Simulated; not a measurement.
# HfO₂: infrared lines

HfO₂ in the trigonal space group P3̄m1, with a = 3.219 Å and c = 5.223 Å. The modes were computed with PBEsol by linear response (a plane-wave cutoff of 420 eV and 9 × 9 × 6 k-points), at the computed lattice constants. Each line is drawn with a width of 6 cm⁻¹, chosen for the plot; the lines are those of transverse modes, and the longitudinal ones of polar modes lie higher.

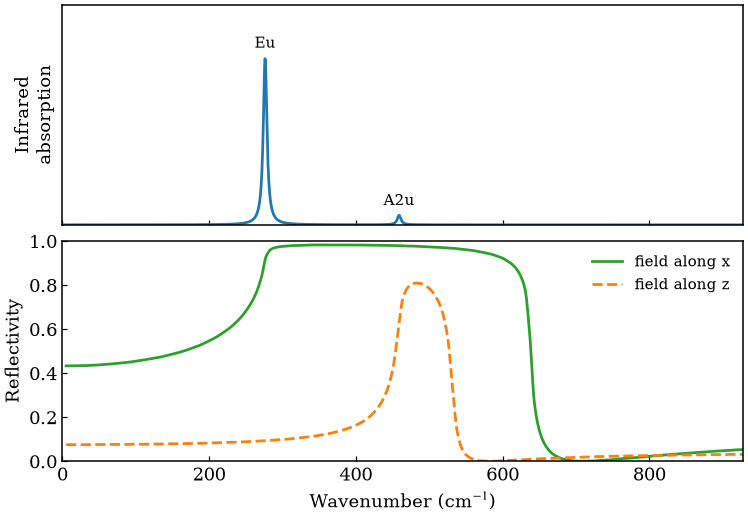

**At which wavenumber is the strongest infrared line?** 276.2 cm⁻¹.

**How many lines does the infrared spectrum show, counting those above 3 % of the strongest?** Two, although there are 6 optical modes at the zone centre.

With the field along x more than 80 % of the light is reflected from about 270 to 630 cm⁻¹: the reststrahlen band. The reflectivity treats each mode as an oscillator whose damping is assumed to be 2 % of its frequency.

This is a hypothetical crystal: its structure was drawn up for calculations, not measured.

Measured cost: 71 s on 2 threads of Arm Neoverse V1, shared host (DFPT phonons, PBEsol, HfO2, 3 atoms, k-mesh 9×9×6, cutoff 420 eV).
